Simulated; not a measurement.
# Single-point calculation, with input and output: Al₂P₃

System: Al₂P₃ (Pn-3m, 10 atoms in the cell).
Method: DFT, r2SCAN, dispersion d3bj, plane waves, PAW, no spin polarisation.

The structure was made by swapping elements on the sites of another compound; it need not be a known phase. Figures and captions count atoms from 1; the log counts them from 0 in places.

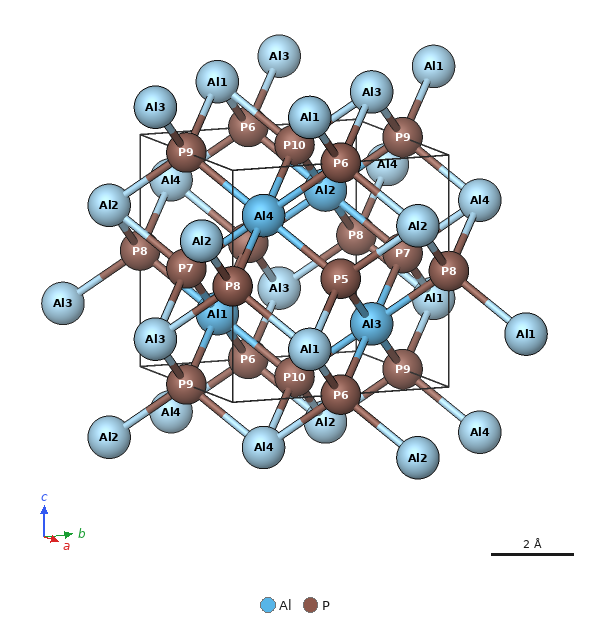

The structure as given in the input (ball-and-stick view of the cell of the calculation, seen slightly off an axis; neighbours outside the cell are drawn fainter; atoms are numbered from 1 in the order of the input).

**Input file**
```yaml
crystal:
  lattice:
    - [5.7827226834, 0.0, 0.0]
    - [0.0, 5.7827226834, 0.0]
    - [0.0, 0.0, 5.7827226834]
  atoms:
    - { symbol: Al, position: [0.25, 0.25, 0.25] }
    - { symbol: Al, position: [0.25, 0.75, 0.75] }
    - { symbol: Al, position: [0.75, 0.75, 0.25] }
    - { symbol: Al, position: [0.75, 0.25, 0.75] }
    - { symbol: P, position: [0.0, 0.5, 0.5] }
    - { symbol: P, position: [0.0, 0.5, 0.0] }
    - { symbol: P, position: [0.5, 0.0, 0.5] }
    - { symbol: P, position: [0.0, 0.0, 0.5] }
    - { symbol: P, position: [0.5, 0.0, 0.0] }
    - { symbol: P, position: [0.5, 0.5, 0.0] }
basis:
  ecutwfc: 420
kpoints:
  mp_grid: { grid: [8, 8, 8] }
hamiltonian:
  xc: r2scan
  dispersion: d3bj
scf:
  occupations: { method: gaussian, width: 0.1 }
  initial_density: { chi_scale: 0.3 }
output:
  forces: true
  eigenvalues: true
  stress: true
```

Launch command:
```bash
dft run input.yaml --threads 1 --pin off --max-ram 2560MiB --backend cpu --events-out ev --progress --plain --runs-dir out
```

**Output**
```
Warning: basis.ecutwfc = 420 eV is below the records' recommended 500 eV, and the density's cutoff is lower with it unless basis.ecutrho_ratio is high enough to keep the records' density cutoff: compare with a run at a higher cutoff
Warning: the engine holds no damping parameters fitted to this dispersion correction and functional, so the run takes those fitted to r2scan beside the three-body term, which d3bj leaves out (hamiltonian.dispersion, under Limitations)
Engine: dft, x86_64-unknown-linux-gnu
Pseudopotentials: kind: paw
Pseudopotential: Al, paw, valence charge 3, recommended cutoff 500 eV (meta_gga), Al.paw
Pseudopotential: P, paw, valence charge 5, recommended cutoff 500 eV (meta_gga), P.paw
Functional definition: r2SCAN
  parameter k0 = 0.174
  parameter k1 = 0.065
  parameter a1 = 4.9479
  exchange = r2scan_x(k0 = k0, k1 = k1, a1 = a1)
  correlation = r2scan_c
Crystal: 10 atoms, lattice volume = 193.374 Å³
Basis set: ecut = 420 eV, 3791 PW (Γ), exchange–correlation on 160×160×160 points (64 copies of the dense FFT grid, shifted against one another)
Bands: 31, of which v1, the nominal top of the filled ones, is band 21 counted from 1 (20 counted from 0)
Symmetry: 48 space group operations
Space group: Pn-3m (ITA 224), of the structure as read, at distance tolerance 5.8e-5 Å
k-points: 35 of 512
Non-local potential: Al, projectors of the file, l = 0: 2, l = 1: 2, l = 2: 1
Non-local potential: P, projectors of the file, l = 0: 2, l = 1: 2, l = 2: 2
PAW form: soft (Blöchl's): semilocal exchange-correlation on the pseudo side does not see the compensation charge
PAW frozen core: Al, regenerated for the run's functional (the file was generated under x = pbe(κ = 0.804, μ = 0.2195149727645171), c = pbe(β = 0.06672455060314922))
PAW frozen core: P, regenerated for the run's functional (the file was generated under x = pbe(κ = 0.804, μ = 0.2195149727645171), c = pbe(β = 0.06672455060314922))
PAW one-centre angular grid: Al, 302 points (default); XC on 160 Gauss nodes
PAW one-centre angular grid: P, 302 points (default); XC on 160 Gauss nodes
Initial density: superposition of atomic densities (chi_scale 0.3, normalization cell, long waves kept (reshape's long-wave potential 0.00 eV rms))
Initial wavefunctions: pseudopotential atomic-orbital guess
Functional: x = r2scan, c = r2scan; τ floored in thin density (d = 2e-4 eV/Å³)
SCF iter   1: F=—  HF=-6717.809793 eV  |F-HF|=—  |Δ(HF+E_count)|=         —  Δρ=3.13e-2  dr2=1.74e0  dr2_τ=4.55e-2  ethr=3.10e-3  ⟨swp⟩=9.1  Hψ=6631  notcnv=0  defer=10
preconditioner: auto → Kerker (q_TF=auto, 2.115 Å⁻¹)  [metal: Δε(μ)=0.011 eV  Ē_g=8.474 eV  σ=0.100 eV  W_gap=0.06  n_scr=26 (ndim 8)  ℏωp=17.3 eV  f_vac=0.000  D(μ)=4.26/eV (n_scr^D=26)]
SCF iter   2: F=—  HF=-6717.989981 eV  |F-HF|=—  |Δ(HF+E_count)|=   1.80e-1  Δρ=2.04e-2  dr2=8.05e-1  dr2_τ=4.15e-3  ethr=3.10e-3  ⟨swp⟩=1.2  Hψ=1381  notcnv=0  defer=37
SCF iter   3: F=—  HF=-6718.042448 eV  |F-HF|=—  |Δ(HF+E_count)|=   5.25e-2  Δρ=2.25e-3  dr2=1.60e-2  dr2_τ=1.77e-4  ethr=1.92e-3  ⟨swp⟩=3.0  Hψ=1799  notcnv=0  defer=99
SCF iter   4: F=—  HF=-6718.046828 eV  |F-HF|=—  |Δ(HF+E_count)|=   4.38e-3  Δρ=7.70e-4  dr2=2.45e-3  dr2_τ=1.78e-5  ethr=3.81e-5  ⟨swp⟩=2.2  Hψ=1731  notcnv=0  defer=104
SCF iter   5: F=—  HF=-6718.046967 eV  |F-HF|=—  |Δ(HF+E_count)|=   1.39e-4  Δρ=1.76e-4  dr2=9.76e-5  dr2_τ=3.71e-6  ethr=5.83e-6  ⟨swp⟩=2.6  Hψ=1735  notcnv=0  defer=104
SCF iter   6: F=—  HF=-6718.046987 eV  |F-HF|=—  |Δ(HF+E_count)|=   2.05e-5  Δρ=4.63e-5  dr2=6.16e-6  dr2_τ=1.40e-7  ethr=2.32e-7  ⟨swp⟩=2.1  Hψ=1705  notcnv=0  defer=104
SCF iter   7: F=—  HF=-6718.046990 eV  |F-HF|=—  |Δ(HF+E_count)|=   2.88e-6  Δρ=1.20e-5  dr2=5.16e-7  dr2_τ=8.17e-9  ethr=1.47e-8  ⟨swp⟩=2.0  Hψ=1554  notcnv=0  defer=104
SCF iter   8: F=-6718.046990 eV  HF=-6718.046990 eV  |F-HF|=1.17e-8  |Δ(HF+E_count)|=   1.98e-7  Δρ=3.15e-6  dr2=3.43e-8  dr2_τ=2.02e-10  ethr=2.38e-10  ⟨swp⟩=13.5  Hψ=6407  notcnv=0
SCF 1 converged in 8 iterations: F = -6718.046990 eV  dr2 = 3.43e-8
  greatest PAW one-centre occupation: 0.812 electrons in one spin orbital (limit 2), on the P atom at site 9 (counted from 0), in its partial waves of l = 0
SCF converged after 8 iterations
Free energy (F): -6718.046990 eV
Harris-Foulkes:  -6718.046990 eV  (|F-HF|=1.17e-8)
Internal energy: -6718.025664 eV  (E = F + TS)
E sigma→0 (E₀):  -6718.036327 eV
Entropy (-TS):   -0.021326 eV (-2.133 meV/atom)
Fermi energy:    7.046114 eV
--- Per-component energies (eV) ---
  E_band       = 34.840724
  E_kinetic    = 511.337374
  E_local      = -445.132343  (includes V_loc(G=0)·N_el)
  E_nonlocal   = 237.334791
  E_hartree    = 141.026757
  E_xc         = -495.378690
  E_vxc        = -514.025527  (∫ρ·V_xc dr)
  E_paw        = -5346.566213  (= ΣΔE_a)
  E_vpaw       = -60.175346  (= ΣTr[D̂ρ^β])
  E_aug_tail   = 0.000012  (compensation charges beyond the density's cutoff)
  E_vtau       = 23.448629  (kinetic-family band-sum trace: ∫τ·v_τ [+ j·A + Jᵃ·Aᵃ] dr)
  E_ewald      = -1318.297696
  E_disp       = -1.564171  (pairwise vdW)
  E_core_change = -0.785485  (= ΣΔE_core)
  E_smearing   = -0.021326  (= −TS)
  E_closure    = -0.000000  (closes the sum)
  Σ components = -6718.046990   (vs F -6718.046990, Δ=0.00e0)
--- Forces (eV/Å), atoms counted from 1 ---
  atom   1  Al     0.00000000    -0.00000000     0.00000000
  atom   2  Al     0.00000000    -0.00000000     0.00000000
  atom   3  Al     0.00000000     0.00000000    -0.00000000
  atom   4  Al     0.00000000    -0.00000000    -0.00000000
  atom   5  P      0.00000000    -0.00000000     0.00000000
  atom   6  P     -0.00000000    -0.00000000     0.00000000
  atom   7  P     -0.00000000     0.00000000    -0.00000000
  atom   8  P      0.00000000     0.00000000     0.00000000
  atom   9  P     -0.00000000    -0.00000000    -0.00000000
  atom  10  P      0.00000000     0.00000000    -0.00000000
  max |Σ_I F_I| component: 3.47e-18 eV/Å
--- Stress (GPa, compression-positive) ---
       -2.669072       0.000000      -0.000000
        0.000000      -2.669072       0.000000
        0.000000       0.000000      -2.669072
  P = ⅓ Tr σ = -2.6691 GPa (-26.691 kbar)
--- Band table (eV; the first three rows and the last of 35) ---
  k-point 0: bands = ["-7.4961", "-5.4330", "-5.4330", "-2.5896", "-2.5896", "-1.9882", "-1.0493", "-1.0493", "-1.0493", "0.8947", "0.8947", "0.8947", "3.2896", "3.2896", "3.2896", "4.7262", "4.7262", "4.7262", "7.1749", "7.1749", "7.1749", "7.2382", "7.8792", "7.8792", "7.8792", "7.9930", "9.5054", "9.5054", "9.5054", "10.6432", "10.6432"]
  k-point 1: bands = ["-7.4398", "-5.5470", "-5.3698", "-2.8294", "-2.5937", "-2.2190", "-1.0151", "-1.0151", "-0.5896", "0.8671", "0.8671", "1.2571", "3.1990", "3.2016", "3.2016", "4.6139", "4.6139", "4.6174", "7.1950", "7.2963", "7.3565", "7.3565", "7.6486", "8.1267", "8.1267", "8.2969", "8.9001", "9.4753", "9.4753", "10.1337", "10.7621"]
  k-point 2: bands = ["-7.2733", "-5.8491", "-5.1813", "-3.3551", "-2.6053", "-2.4717", "-0.9243", "-0.9243", "0.2901", "0.7818", "0.7818", "2.1490", "2.9756", "3.0574", "3.0574", "4.3234", "4.3234", "4.4086", "6.4480", "7.3329", "7.5983", "7.8868", "7.8868", "8.1064", "8.6954", "8.6954", "9.0049", "9.3819", "9.3819", "9.4252", "11.1162"]
  k-point 34: bands = ["-5.3096", "-5.3096", "-5.3096", "-4.9659", "-4.9659", "-4.9659", "-0.6581", "1.2404", "3.3460", "3.3460", "3.3460", "3.7108", "3.7108", "3.7108", "3.9253", "3.9253", "4.3269", "4.3269", "4.3269", "5.0339", "5.0339", "5.0339", "5.0840", "5.0840", "9.1654", "9.1654", "9.1654", "9.6426", "9.6426", "9.6426", "11.8722"]
```

**Results in brief**

- outcome: converged
- space group (tolerance 0.01 Å): Pn-3m (224)
- electrons treated: 42
- free energy: −6718.0470 eV
- Fermi energy: 7.046 eV
- gap on the k-point mesh: none (metallic)
- pressure: −2.67 GPa
- largest force (length of the vector): under 0.001 eV/Å
- hardware: 1 thread of Intel Xeon @ 2.50GHz (Skylake/Cascade Lake), 192 GiB of memory available, shared host
- wall time: 37 s
- peak memory: 0.76 GiB

**Notes**

Settings chosen away from the usual ones: hamiltonian.xc set to r2scan (from pbe); hamiltonian.dispersion set to d3bj; scf.initial_density.chi_scale set to 0.3. These settings are looser than, or depart from, a standard set-up, so the numbers are not reference values for this system. Notes on the run: the cutoff is below the recommended one; the dispersion correction has no parameters fitted for this combination and takes those fitted for r2SCAN with other terms.
